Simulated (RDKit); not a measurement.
# UFF run of CH3ClF2Ge (SMILES F[CH2][GeH]([F])[Cl])

Wanted: a structure relaxation of CH3ClF2Ge. 

The calculation is run with RDKit 2026.09.1.

2 further runs of the same task are left out: 2 set aside as unsound or not needed.

## (1) The system as given

CH3ClF2Ge has 8 atoms, charge 0, and is taken as a singlet. As SMILES, `F[CH2][GeH]([F])[Cl]`. The shape comes from GFN2-xTB, which is rough for such elements, and wasn't checked as a minimum. This is one conformer, not always the lowest. The run starts from this shape.

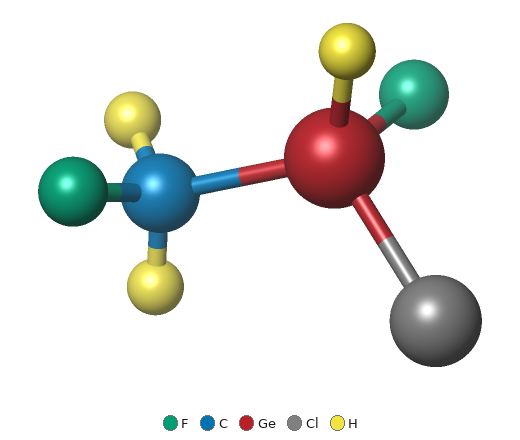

Viewed from a chosen angle; fluorine teal, carbon blue, germanium red, chlorine grey, hydrogen yellow.

## (2) A structure relaxation at UFF

The input, mol.sdf:

```

     RDKit          3D

  8  7  0  0  0  0  0  0  0  0999 V2000
   -0.1241    0.4521    1.9898 F   0  0  0  0  0  0  0  0  0  0  0  0
    0.5858    0.4255    0.8174 C   0  0  0  0  0  0  0  0  0  0  0  0
   -0.5384   -0.4162   -0.6260 Ge  0  0  2  0  0  4  0  0  0  0  0  0
    0.6921   -1.0336   -1.7330 F   0  0  0  0  0  0  0  0  0  0  0  0
   -1.6579    0.9498   -1.7372 Cl  0  0  0  0  0  0  0  0  0  0  0  0
    1.4908   -0.1589    0.9949 H   0  0  0  0  0  0  0  0  0  0  0  0
    0.8523    1.4564    0.5699 H   0  0  0  0  0  0  0  0  0  0  0  0
   -1.3006   -1.6752   -0.2758 H   0  0  0  0  0  0  0  0  0  0  0  0
  2  1  1  0
  3  2  1  0
  4  3  1  0
  5  3  1  0
  6  2  1  0
  7  2  1  0
  3  8  1  1
M  END
$$$$
```

The input, ff.py:

```python
import json
import numpy as np
from rdkit import Chem
from rdkit.Chem import AllChem

mol = Chem.MolFromMolFile("mol.sdf", removeHs=False)
symbols = [a.GetSymbol() for a in mol.GetAtoms()]
start = mol.GetConformer().GetPositions().copy()

ff = AllChem.UFFGetMoleculeForceField(mol)
e0 = ff.CalcEnergy()
print(f"start   E = {e0:.5f} kcal/mol")
path, flag, n = [], 1, 0
while flag and n < 2000:
    flag = ff.Minimize(maxIts=20, forceTol=0.0001)
    n += 20
    path.append((n, ff.CalcEnergy(), mol.GetConformer().GetPositions().tolist()))
    print(f"{n:5d}   E = {path[-1][1]:.5f} kcal/mol")
print("converged" if flag == 0 else "iteration limit reached")
final = mol.GetConformer().GetPositions()
for a, p in zip(symbols, final):
    print(f"{a:<2} {p[0]:11.5f} {p[1]:11.5f} {p[2]:11.5f}")
print(f"energy gained {e0 - path[-1][1]:.4f} kcal/mol")
json.dump(dict(symbols=symbols, start=start.tolist(), start_energy=e0, energy=path[-1][1], final=final.tolist(), path=path, success=flag == 0), open("results.json", "w"))
```

Command:

```sh
python ff.py
```

What it wrote:

```text
start   E = 5.90330 kcal/mol
   20   E = -0.39250 kcal/mol
   40   E = -0.45240 kcal/mol
   60   E = -0.45243 kcal/mol
   80   E = -0.45243 kcal/mol
converged
F     -0.33508     0.69440     1.80996
C      0.55933     0.38955     0.80219
Ge    -0.38955    -0.44341    -0.67658
F      0.75000    -0.84159    -1.95178
Cl    -1.87892     0.92927    -1.44179
H      1.32783    -0.31070     1.18897
H      1.05000     1.31965     0.44898
H     -1.08362    -1.73726    -0.17996
energy gained 6.3557 kcal/mol
```

It took 0.14 s on 1 thread of Arm Neoverse V2, shared host.

Steps, from the record of the run:

```
step  energy from the first frame kept (eV)
  20                                 0.0000
  40                                -0.0026
  60                                -0.0026
  80                                -0.0026
```

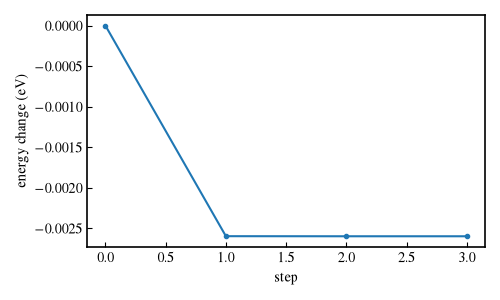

Energy along the run.

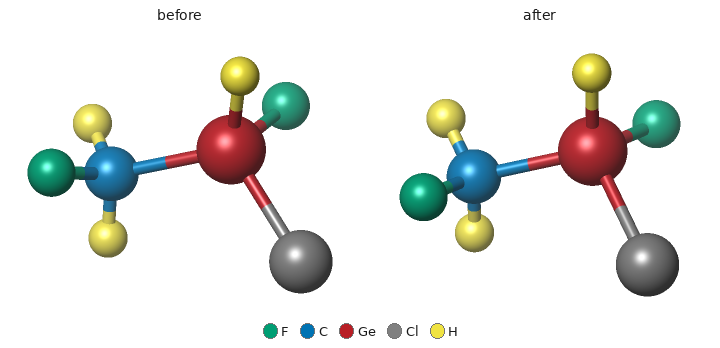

Before and after, at one scale.

After the run. Bond lengths: F1–C2 1.381 Å, C2–Ge3 1.944 Å, Ge3–F4 1.756 Å, Ge3–Cl5 2.165 Å, C2–H6 1.109 Å, C2–H7 1.109 Å, Ge3–H8 1.550 Å. Some angles: F1–C2–Ge3 109.5°, C2–Ge3–F4 109.4°, C2–Ge3–Cl5 109.4°, F4–Ge3–Cl5 109.5°, F1–C2–H6 109.5°, F1–C2–H7 109.5°, Ge3–C2–H6 109.4°, Ge3–C2–H7 109.4°, C2–Ge3–H8 109.4°, F4–Ge3–H8 109.5°.

## (3) What came out

Level: UFF.

| quantity | value |
| --- | --- |
| steric energy (arbitrary zero) | -0.00072 Eh |

**Reading.** At the final geometry: Bond lengths: F1–C2 1.381 Å, C2–Ge3 1.944 Å, Ge3–F4 1.756 Å, Ge3–Cl5 2.165 Å, C2–H6 1.109 Å, C2–H7 1.109 Å, Ge3–H8 1.550 Å. Some angles: F1–C2–Ge3 109.5°, C2–Ge3–F4 109.4°, C2–Ge3–Cl5 109.4°, F4–Ge3–Cl5 109.5°, F1–C2–H6 109.5°, F1–C2–H7 109.5°, Ge3–C2–H6 109.4°, Ge3–C2–H7 109.4°, C2–Ge3–H8 109.4°, F4–Ge3–H8 109.5°. The optimisation took 80 steps and changed the energy by -0.276 eV.
